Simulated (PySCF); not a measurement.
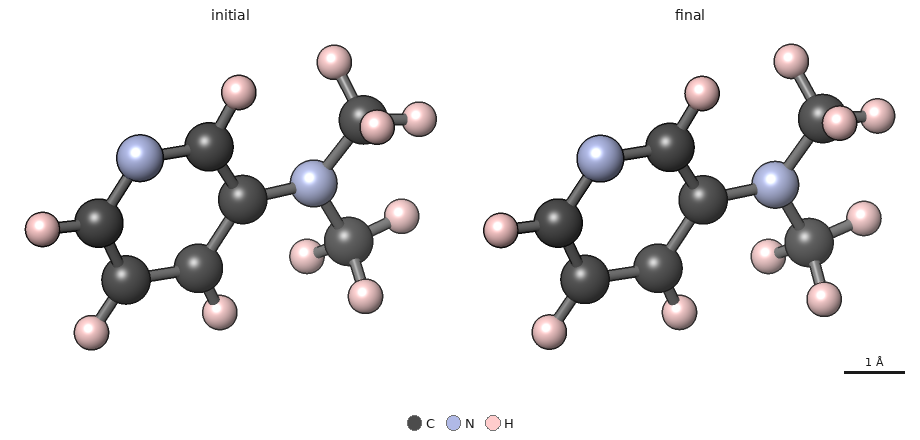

The structure of C$_{7}$H$_{10}$N$_{2}$ before (left) and after (right) a relaxation, at one scale.

Style: ball-and-stick. Shown at a tilt.

The start comes from GFN2-xTB.

The calculation used PBE0-D3(BJ)/def2-SVP geometry optimisation, gas phase in PySCF. 

### Summarise the run.

After 4 geometry steps the energy has fallen by 1.10 kcal/mol. Largest force component: 0.54 eV/Å at the start, 0.013 eV/Å at the end. The largest move after the best rigid fit is that of an H atom, 0.084 Å. Largest moves by element: H 0.084 Å, N 0.047 Å, C 0.035 Å. Some distances before and after: C–H 1.081 → 1.095 Å, C–H 1.096 → 1.106 Å, C–C 1.408 → 1.417 Å, C–N 1.315 → 1.324 Å.

Run time: the PBE0-D3(BJ)/def2-SVP geometry optimisation behind this (19 atoms in its input) took 79 s (wall time) on one thread (processor not recorded).
